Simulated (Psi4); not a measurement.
# CH6ClSi2 (SMILES C[Si]([SiH3])Cl): UMP2/cc-pVTZ (density fitting, density fitting for correlation, sweep point 6)

What is the vertical ionisation energy of CH6ClSi2 at UMP2/cc-pVTZ (density fitting, density fitting for correlation, sweep point 6)? 

The results are computed with Psi4 1.11.

### 1 The system as given

CH6ClSi2 has 10 atoms, charge 0, and is taken as a doublet. SMILES: `C[Si]([SiH3])Cl`. Geometry: relaxed at PBE0-D4/def2-TZVP.

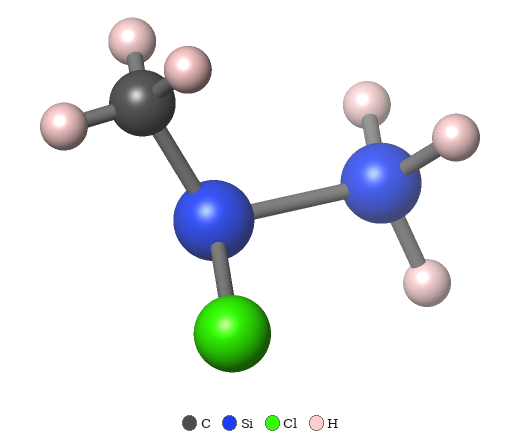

The structure, seen from a chosen angle (carbon dark grey, silicon blue, chlorine green, hydrogen pink).

### 2 The energy at UMP2/cc-pVTZ (density fitting, density fitting for correlation, sweep point 6)

The input, ch6clsi2.py:

```python
import psi4

psi4.set_memory(1600000000)
psi4.set_num_threads(1)
psi4.set_output_file('ch6clsi2.out', False)

molecule = psi4.geometry("""
0 2
C     -0.817600     1.375900    -0.759000
Si    -0.393400    -0.447400    -0.745400
Si     1.253500    -1.073900     0.791400
Cl    -2.123100    -1.512600    -0.330000
H      0.078700     1.966200    -0.965000
H     -1.223500     1.680800     0.209700
H     -1.561600     1.592100    -1.528300
H      1.490500    -2.535600     0.676400
H      0.871400    -0.750900     2.195100
H      2.508200    -0.345800     0.457800
symmetry c1
""")

options = {'basis': 'cc-pVTZ', 'reference': 'uhf', 'puream': True, 'scf_type': 'df', 'num_frozen_docc': 16, 'maxiter': 100}
psi4.set_options(options)

e_tot, wfn = psi4.energy('mp2', return_wfn=True)
print(f'mp2 energy: {e_tot:.10f} Eh')
for k, v in sorted(psi4.core.scalar_variables().items()):
    print(f'{k:45s} {v:18.10f}')
```

Launch:

```
$ python ch6clsi2.py
```

ch6clsi2.out:

```text
[...]
  Running in c1 symmetry.
[...]
  Nuclear repulsion =  257.389575034731365
[...]
  Multiplicity = 2
[...]
  Nalpha       = 29
  Nbeta        = 28
[...]
    Number of basis functions: 216
[...]
   @DF-UHF iter   1: -1078.69754531146100   -6.15525e-01   1.84811e-03 DIIS/ADIIS
[...]
   @DF-UHF iter  14: -1078.81278854033030   -2.93312e-11   5.13617e-09 DIIS
[...]
   @S^2 Observed:                7.587456745E-01
[...]
    Orbital Energies [Eh]
    ---------------------
    Alpha Occupied:
       1A   -104.822510     2A    -68.816391     3A    -68.781069
       4A    -11.225526     5A    -10.549228     6A     -8.016351
       7A     -8.014848     8A     -8.014320     9A     -6.162686
      10A     -6.130644    11A     -4.274549    12A     -4.265722
      13A     -4.264404    14A     -4.237145    15A     -4.236332
      16A     -4.235972    17A     -1.093364    18A     -0.963529
      19A     -0.747784    20A     -0.650508    21A     -0.580422
      22A     -0.578031    23A     -0.511909    24A     -0.498081
      25A     -0.489307    26A     -0.480479    27A     -0.474736
      28A     -0.410830    29A     -0.317907
    Alpha Virtual:
[...]
  @DF-UHF Final Energy: -1078.81278854033030
   => Energetics <=
    Nuclear Repulsion Energy =            257.3895750347313651
    One-Electron Energy =               -2005.2061390856474645
    Two-Electron Energy =                 669.0037755105856832
    Total Energy =                      -1078.8127885403303026
  UHF NO Occupations:
  HONO-2 :   27  A 1.9996081
  HONO-1 :   28  A 1.9964975
[...]
 Multipole Moments:
 ------------------------------------------------------------------------------------
     Multipole            Electronic (a.u.)      Nuclear  (a.u.)        Total (a.u.)
 ------------------------------------------------------------------------------------
 L = 1.  Multiply by 2.5417464519 to convert [e a0] to [Debye]
 Dipole X            :         -6.0891948            6.5122383            0.4230435
 Dipole Y            :         -5.6080195            6.2305692            0.6225496
 Dipole Z            :         -2.1630188            2.0819092           -0.0811096
 Magnitude           :                                                    0.7570420
[...]
```

The script printed:

```text
mp2 energy: -1079.4048342279 Eh
CURRENT CORRELATION ENERGY                         -0.5920456876
CURRENT ENERGY                                  -1079.4048342279
CURRENT REFERENCE ENERGY                        -1078.8127885403
CUSTOM SCS-MP2 CORRELATION ENERGY                  -0.6011815692
CUSTOM SCS-MP2 TOTAL ENERGY                     -1079.4139701095
DD SOLVATION ENERGY                                 0.0000000000
HF KINETIC ENERGY                                1078.8168407461
HF POTENTIAL ENERGY                             -2157.6296292864
HF TOTAL ENERGY                                 -1078.8127885403
HF VIRIAL RATIO                                     1.9999962438
MP2 CORRELATION ENERGY                             -0.5920456876
MP2 DOUBLES ENERGY                                 -0.5920456876
MP2 OPPOSITE-SPIN CORRELATION ENERGY               -0.4659611615
MP2 SAME-SPIN CORRELATION ENERGY                   -0.1260845261
MP2 SINGLES ENERGY                                 -0.0000000000
MP2 TOTAL ENERGY                                -1079.4048342279
NUCLEAR REPULSION ENERGY                          257.3895750347
ONE-ELECTRON ENERGY                             -2005.2061390856
PCM POLARIZATION ENERGY                             0.0000000000
PE ENERGY                                           0.0000000000
SCF ITERATION ENERGY                            -1078.8127885403
SCF ITERATIONS                                     14.0000000000
SCF TOTAL ENERGY                                -1078.8127885403
SCS-MP2 CORRELATION ENERGY                         -0.6011815692
SCS-MP2 TOTAL ENERGY                            -1079.4139701095
TWO-ELECTRON ENERGY                               669.0037755106
```

It took 13 s on 1 thread of AMD EPYC 7R43 (Zen 3), shared host; peak memory 0.54 GiB.

### 3 The singlet cation at the same level

The input, run.py:

```python
import psi4

psi4.set_memory('1600 MB')
psi4.set_num_threads(1)
psi4.core.set_output_file('output.dat', False)

mol = psi4.geometry("""
1 1
C     -0.817600     1.375900    -0.759000
Si    -0.393400    -0.447400    -0.745400
Si     1.253500    -1.073900     0.791400
Cl    -2.123100    -1.512600    -0.330000
H      0.078700     1.966200    -0.965000
H     -1.223500     1.680800     0.209700
H     -1.561600     1.592100    -1.528300
H      1.490500    -2.535600     0.676400
H      0.871400    -0.750900     2.195100
H      2.508200    -0.345800     0.457800
symmetry c1
""")

psi4.set_options({
    'basis': 'cc-pVTZ',
    'puream': True,
    'scf_type': 'df',
    'num_frozen_docc': 16,
})

e = psi4.energy('mp2', molecule=mol)
print('E =', round(e, 9))
for k, v in sorted(psi4.core.scalar_variables().items()):
    print(f'{k:45s} {v:18.10f}')
```

Launch:

```
$ python run.py
```

output.dat:

```text
[...]
  Running in c1 symmetry.
[...]
  Nuclear repulsion =  257.389575034731365
[...]
  Multiplicity = 1
[...]
  Nalpha       = 28
  Nbeta        = 28
[...]
    Number of basis functions: 216
[...]
   @DF-RHF iter   1: -1078.40473837057016   -3.22718e-01   1.91924e-03 DIIS/ADIIS
[...]
   @DF-RHF iter  12: -1078.53458157122941   -8.25366e-11   8.99853e-09 DIIS
[...]
    Orbital Energies [Eh]
    ---------------------
    Doubly Occupied:
       1A   -105.038799     2A    -69.091021     3A    -68.975637
       4A    -11.422912     5A    -10.762819     6A     -8.228994
       7A     -8.227952     8A     -8.227573     9A     -6.431782
      10A     -6.324464    11A     -4.537074    12A     -4.535110
      13A     -4.534161    14A     -4.430932    15A     -4.429703
      16A     -4.429652    17A     -1.295332    18A     -1.156393
      19A     -0.934330    20A     -0.836152    21A     -0.767691
      22A     -0.764073    23A     -0.708732    24A     -0.679065
      25A     -0.674485    26A     -0.659086    27A     -0.656811
      28A     -0.608154
[...]
  @DF-RHF Final Energy: -1078.53458157122941
   => Energetics <=
    Nuclear Repulsion Energy =            257.3895750347313651
    One-Electron Energy =               -1993.1105412998447264
    Two-Electron Energy =                 657.1863846938840652
    Total Energy =                      -1078.5345815712294097
[...]
 Multipole Moments:
 ------------------------------------------------------------------------------------
     Multipole            Electronic (a.u.)      Nuclear  (a.u.)        Total (a.u.)
 ------------------------------------------------------------------------------------
 L = 1.  Multiply by 2.5417464519 to convert [e a0] to [Debye]
 Dipole X            :         -5.5952960            6.5122383            0.9169423
 Dipole Y            :         -5.3170894            6.2305692            0.9134797
 Dipole Z            :         -2.7509839            2.0819092           -0.6690747
 Magnitude           :                                                    1.4570138
[...]
```

The script printed:

```text
E = -1079.120825223
CURRENT CORRELATION ENERGY                         -0.5862436518
CURRENT ENERGY                                  -1079.1208252230
CURRENT REFERENCE ENERGY                        -1078.5345815712
CUSTOM SCS-MP2 CORRELATION ENERGY                  -0.5977432345
CUSTOM SCS-MP2 TOTAL ENERGY                     -1079.1323248057
DD SOLVATION ENERGY                                 0.0000000000
HF KINETIC ENERGY                                1078.3328730343
HF POTENTIAL ENERGY                             -2156.8674546055
HF TOTAL ENERGY                                 -1078.5345815712
HF VIRIAL RATIO                                     2.0001870559
MP2 CORRELATION ENERGY                             -0.5862436518
MP2 DOUBLES ENERGY                                 -0.5862436518
MP2 OPPOSITE-SPIN CORRELATION ENERGY               -0.4642254045
MP2 SAME-SPIN CORRELATION ENERGY                   -0.1220182473
MP2 SINGLES ENERGY                                 -0.0000000000
MP2 TOTAL ENERGY                                -1079.1208252230
NUCLEAR REPULSION ENERGY                          257.3895750347
ONE-ELECTRON ENERGY                             -1993.1105412998
PCM POLARIZATION ENERGY                             0.0000000000
PE ENERGY                                           0.0000000000
SCF ITERATION ENERGY                            -1078.5345815712
SCF ITERATIONS                                     12.0000000000
SCF TOTAL ENERGY                                -1078.5345815712
SCS-MP2 CORRELATION ENERGY                         -0.5977432345
SCS-MP2 TOTAL ENERGY                            -1079.1323248057
TWO-ELECTRON ENERGY                               657.1863846939
```

Run time: 8.4 s. Hardware: 1 thread of AMD EPYC 7R43 (Zen 3), shared host; peak memory 0.53 GiB.

### 4 Outcome

At UMP2/cc-pVTZ (density fitting, density fitting for correlation, sweep point 6), 16 core orbitals frozen:

| quantity | value |
| --- | --- |
| doublet CH6ClSi2: total energy | -1079.40483 Eh |
| doublet CH6ClSi2: HOMO energy (Hartree–Fock orbitals) (highest over α and β) | -8.65 eV |
| doublet CH6ClSi2: LUMO energy (Hartree–Fock orbitals) (lowest over α and β) | 1.21 eV |
| doublet CH6ClSi2: correlation energy (16 core orbitals frozen) | -592.0 mEh |
| doublet CH6ClSi2: ⟨S²⟩ of the reference determinant | 0.759 |
| singlet cation: total energy | -1079.12083 Eh |
| singlet cation: HOMO energy (Hartree–Fock orbitals) | -16.55 eV |
| singlet cation: LUMO energy (Hartree–Fock orbitals) | -6.42 eV |
| singlet cation: HOMO–LUMO gap (Hartree–Fock orbitals) | 10.12 eV |
| singlet cation: correlation energy (16 core orbitals frozen) | -586.2 mEh |
| vertical ionisation energy (to the singlet cation) | 7.728 eV |

In words: The vertical ionisation energy comes to 7.73 eV (746 kJ/mol). Only the singlet of the ionised species was computed; a triplet could lie lower.
